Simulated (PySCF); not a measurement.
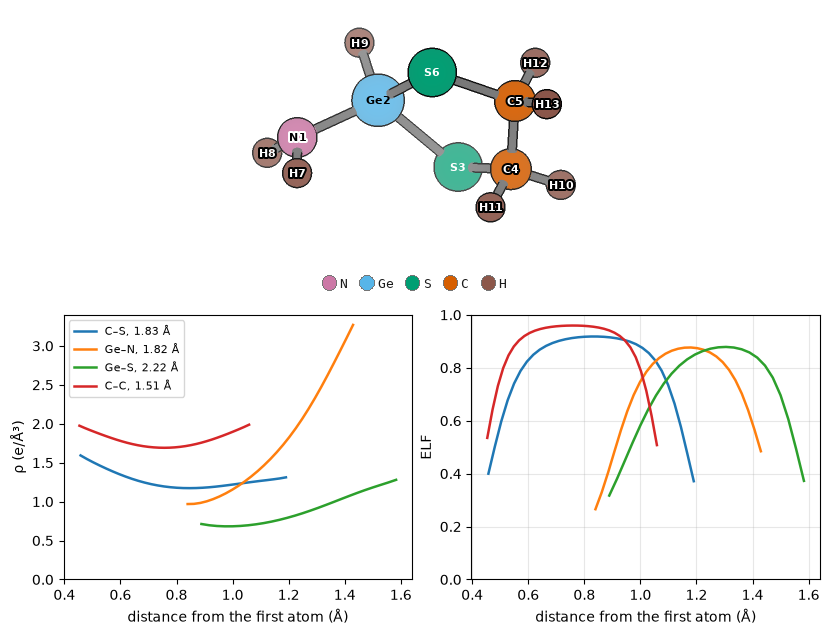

C2H7GeNS2 (SMILES [NH2][GeH]1[S]CC[S]1). Total electron density and electron localisation function along straight lines between neighbouring atoms. The curves leave out the atomic cores. The structure is drawn too.

Geometry: GFN2-xTB.

These are results of PBE0/def2-SVPD, SCF density, gas phase in PySCF, not measurements.

Input

```
{"job": {"kind": "uv", "xc": "PBE0", "basis": "def2-SVPD", "nstates": 6, "ntriplets": 2}, "charge": 0, "multiplicity": 1}
N      2.713589     0.213573    -0.079612
Ge     1.159083    -0.438253     0.594417
S     -0.256032    -1.521864    -0.793019
C     -1.475032    -0.156510    -0.850321
C     -1.683019     0.483306     0.504492
S     -0.152002     1.273027     1.133018
H      2.651012     0.944794    -0.774859
H      3.407577    -0.458056    -0.373172
H      1.604777    -1.344711     1.732401
H     -2.402765    -0.609204    -1.199851
H     -1.134709     0.577831    -1.581160
H     -2.020831    -0.250029     1.236889
H     -2.416037     1.286582     0.433047
```

Run with:

```sh
OMP_NUM_THREADS=1 python probes_run.py task.json out
```

> Compare the contacts.

C–S (1.83 Å): ρ is about 1.2 e/Å³ halfway; the ELF peaks at about 0.90 between the atoms, as expected for a covalent bond.
Ge–N (1.82 Å): ρ is about 1 e/Å³ halfway; the ELF peaks at about 0.90 in the valence shell of N, 0.6 Å from its nucleus, and is about 0.50 at the midpoint.
Ge–S (2.22 Å): the density is about 0.72 e/Å³ at the midpoint; the ELF peaks at about 0.90 in the valence shell of S, 0.9 Å from its nucleus, and is about 0.80 at the midpoint.
C–C (1.51 Å): the density is about 1.7 e/Å³ at the midpoint; the ELF peaks at about 0.95 between the atoms: localised, covalent bonding.

Cost: the TDDFT PBE0/def2-SVPD run behind this (13 atoms in its input) took 63 s (wall time) on one thread of Arm Neoverse N1, with a peak memory of 0.87 GiB. The host was shared, so the time is rough.
